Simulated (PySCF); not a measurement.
# CAlClO2: excited-state calculation

- system: CAlClO2
- method: TDDFT CAM-B3LYP/def2-SVPD, vertical, gas phase, core orbitals frozen in the response (PySCF 2.14.0)

The geometry comes from this level: PBE0-D3(BJ)/def2-SVPD.

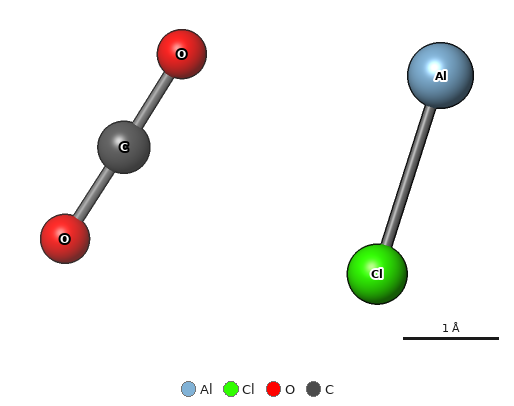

**Figure 1.** The structure as given in the input (ball-and-stick view, seen at a tilt). Sticks mark near contacts. Bond lengths as drawn: Al–Cl 2.19 Å and C–O 1.16 Å.

**The input**
```
{"job": {"kind": "uv", "xc": "CAM-B3LYP", "basis": "def2-SVPD", "nstates": 6, "ntriplets": 2}, "charge": 0, "multiplicity": 1, "parts": [{"atoms": "0-1", "charge": 0, "multiplicity": 1}, {"atoms": "2-4", "charge": 0, "multiplicity": 1}]}
Al    -0.551197     0.679095    -0.793324
Cl     0.628177    -0.541827     0.597097
O      0.601919     1.651526     3.558984
C      0.045699     2.033504     2.620855
O     -0.519438     2.433874     1.685442
```

The first line tells a small driver script what to run in PySCF; the rest is the geometry in Å.

Launched with:
```bash
OMP_NUM_THREADS=1 python <driver script> task.json out
```

**Log**
```
coarse grid: 6512 points
cycle   1  E = -890.5848720557  dE =  5.763e-01  |g| = 8.964e-01  |ddm| = 2.730e+00
cycle   2  E = -890.4655027296  dE =  1.194e-01  |g| = 1.281e+00  |ddm| = 1.821e+00
cycle   3  E = -890.7535859757  dE = -2.881e-01  |g| = 7.917e-02  |ddm| = 1.043e+00
cycle   4  E = -890.7546654113  dE = -1.079e-03  |g| = 4.773e-02  |ddm| = 1.176e-01
cycle   5  E = -890.7550237115  dE = -3.583e-04  |g| = 1.995e-02  |ddm| = 4.764e-02
cycle   6  E = -890.7551023426  dE = -7.863e-05  |g| = 2.682e-03  |ddm| = 2.210e-02
cycle   7  E = -890.7551046800  dE = -2.337e-06  |g| = 4.949e-04  |ddm| = 6.491e-03
final grid: 57264 points
cycle   8  E = -890.8788088862  dE = -9.334e-06  |g| = 2.348e-03  |ddm| = 2.545e-02
cycle   9  E = -890.8788082487  dE =  6.375e-07  |g| = 3.168e-03  |ddm| = 4.285e-03
cycle  10  E = -890.8788099467  dE = -1.698e-06  |g| = 1.713e-04  |ddm| = 2.393e-03
cycle  11  E = -890.8788099528  dE = -6.090e-09  |g| = 8.222e-05  |ddm| = 3.143e-04
cycle  12  E = -890.8788099544  dE = -1.582e-09  |g| = 1.600e-05  |ddm| = 1.219e-04
cycle  13  E = -890.8788099544  dE = -5.366e-11  |g| = 1.055e-05  |ddm| = 2.557e-05
converged SCF energy = -890.8788099544

Static polarisability (au): isotropic 69.483, principal 58.023 65.133 85.294

Singlet excitations
state   eV       nm        f      main configurations
  1   4.7461    261.2   0.17704   H->L 0.98
  2   4.9473    250.6   0.22660   H->L+1 0.97
  3   6.4474    192.3   0.00008   H-2->L 0.97
  4   6.4848    191.2   0.23917   H->L+2 0.42, H->L+3 0.28, H-1->L 0.24
  5   6.6034    187.8   0.03488   H-1->L 0.40, H-2->L+1 0.34, H->L+2 0.23
  6   6.6676    186.0   0.21676   H->L+3 0.63, H->L+2 0.27

Triplet excitations (Tamm-Dancoff, eV): 2.8798 3.1241

== part 1 alone, relaxed ==
coarse grid: 3248 points
cycle   1  E = -702.3725614699  dE = -6.198e-02  |g| = 2.800e-01  |ddm| = 1.115e+00
cycle   2  E = -702.3799501406  dE = -7.389e-03  |g| = 2.873e-01  |ddm| = 8.384e-01
cycle   3  E = -702.4041474512  dE = -2.420e-02  |g| = 8.952e-03  |ddm| = 3.483e-01
cycle   4  E = -702.4042030480  dE = -5.560e-05  |g| = 2.128e-03  |ddm| = 3.779e-02
cycle   5  E = -702.4042060180  dE = -2.970e-06  |g| = 5.156e-04  |ddm| = 7.734e-03
final grid: 23640 points
cycle   6  E = -702.4845868246  dE = -1.900e-06  |g| = 1.138e-03  |ddm| = 9.507e-03
cycle   7  E = -702.4845869546  dE = -1.299e-07  |g| = 8.610e-04  |ddm| = 2.306e-03
cycle   8  E = -702.4845871423  dE = -1.877e-07  |g| = 6.766e-05  |ddm| = 1.083e-03
cycle   9  E = -702.4845871438  dE = -1.481e-09  |g| = 1.855e-05  |ddm| = 1.418e-04
cycle  10  E = -702.4845871439  dE = -1.434e-10  |g| = 3.194e-06  |ddm| = 2.750e-05
converged SCF energy = -702.4845871439

Static polarisability (au): isotropic 52.534, principal 48.133 48.133 61.336

Singlet excitations
state   eV       nm        f      main configurations
  1   4.8007    258.3   0.18811   H->L 0.98
  2   4.8008    258.3   0.18811   H->L+1 0.98
  3   6.3633    194.8   0.00000   H-1->L 0.49, H-2->L+1 0.49
  4   6.4291    192.8   0.00000   H-2->L+1 0.48, H-1->L 0.48
  5   6.4291    192.8   0.00000   H-1->L+1 0.48, H-2->L 0.48
  6   6.6203    187.3   0.34202   H->L+3 0.72, H-2->L 0.10, H-1->L+1 0.10

Triplet excitations (Tamm-Dancoff, eV): 2.9476 2.9477

== part 2 alone, relaxed ==
coarse grid: 3264 points
cycle   1  E = -188.2024244914  dE =  6.239e-01  |g| = 8.654e-01  |ddm| = 2.367e+00
cycle   2  E = -188.0704542911  dE =  1.320e-01  |g| = 1.269e+00  |ddm| = 1.574e+00
cycle   3  E = -188.3467102458  dE = -2.763e-01  |g| = 2.759e-02  |ddm| = 9.690e-01
cycle   4  E = -188.3468500593  dE = -1.398e-04  |g| = 8.819e-03  |ddm| = 3.585e-02
cycle   5  E = -188.3468660856  dE = -1.603e-05  |g| = 2.197e-03  |ddm| = 1.458e-02
cycle   6  E = -188.3468673326  dE = -1.247e-06  |g| = 2.739e-04  |ddm| = 3.405e-03
final grid: 33624 points
cycle   7  E = -188.3913143339  dE = -6.730e-06  |g| = 2.383e-03  |ddm| = 1.937e-02
cycle   8  E = -188.3913134799  dE =  8.540e-07  |g| = 3.361e-03  |ddm| = 3.952e-03
cycle   9  E = -188.3913153595  dE = -1.880e-06  |g| = 8.981e-05  |ddm| = 2.332e-03
cycle  10  E = -188.3913153608  dE = -1.279e-09  |g| = 5.251e-05  |ddm| = 1.401e-04
cycle  11  E = -188.3913153612  dE = -3.614e-10  |g| = 3.219e-05  |ddm| = 5.738e-05
cycle  12  E = -188.3913153614  dE = -1.901e-10  |g| = 2.274e-06  |ddm| = 2.305e-05
converged SCF energy = -188.3913153614

Static polarisability (au): isotropic 16.951, principal 12.597 12.597 25.659

Singlet excitations
state   eV       nm        f      main configurations
  1   8.7786    141.2   0.00000   H->L+1 0.50, H-1->L+2 0.50
  2   8.9630    138.3   0.00000   H->L 0.95
  3   8.9631    138.3   0.00000   H-1->L 0.95
  4   9.0957    136.3   0.00000   H-1->L+2 0.49, H->L+1 0.49
  5   9.0957    136.3   0.00000   H->L+2 0.49, H-1->L+1 0.49
  6  11.7538    105.5   0.36805   H->L+4 0.41, H-1->L+3 0.41, H->L+2 0.08

Triplet excitations (Tamm-Dancoff, eV): 7.7776 8.2133
```

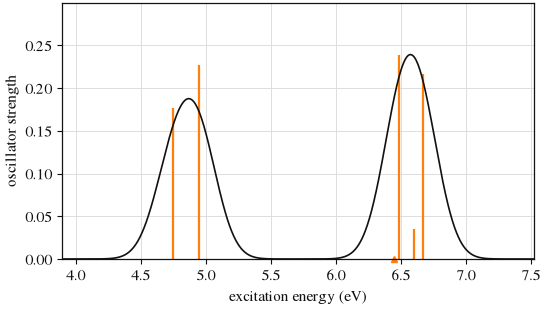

**Figure 2.** Computed excitations as sticks (degenerate states added up, dark ones marked on the axis), with a Gaussian envelope of 0.35 eV full width at half maximum, scaled to the tallest. Of the 6 states the lowest lies at 4.75 eV (f = 0.177); the strongest line is at 6.48 eV, or 191 nm (f = 0.239).

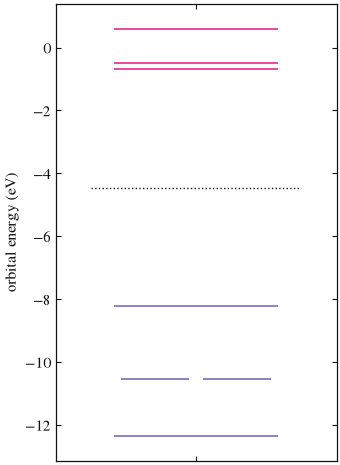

**Figure 3.** Orbital energies near the frontier; the dotted line parts filled from empty levels, and levels within 0.02 eV of each other stand side by side. Highest filled −8.22 eV, lowest empty −0.68 eV, 7.54 eV apart.

**Summary**

| quantity | value |
| --- | --- |
| outcome | converged |
| total energy | −890.878810 hartree |
| HOMO | −8.22 eV |
| LUMO | −0.68 eV |
| dipole moment | 1.92 D |
| mean polarisability | 69.48 a.u. |
| lowest singlet excitation | 4.75 eV |
| hardware | 1 CPU thread, shared host |
| wall time | 8 s |
| peak memory | 0.56 GiB |

Hardware used: one thread of Arm Neoverse V2. The machine was shared with other jobs.
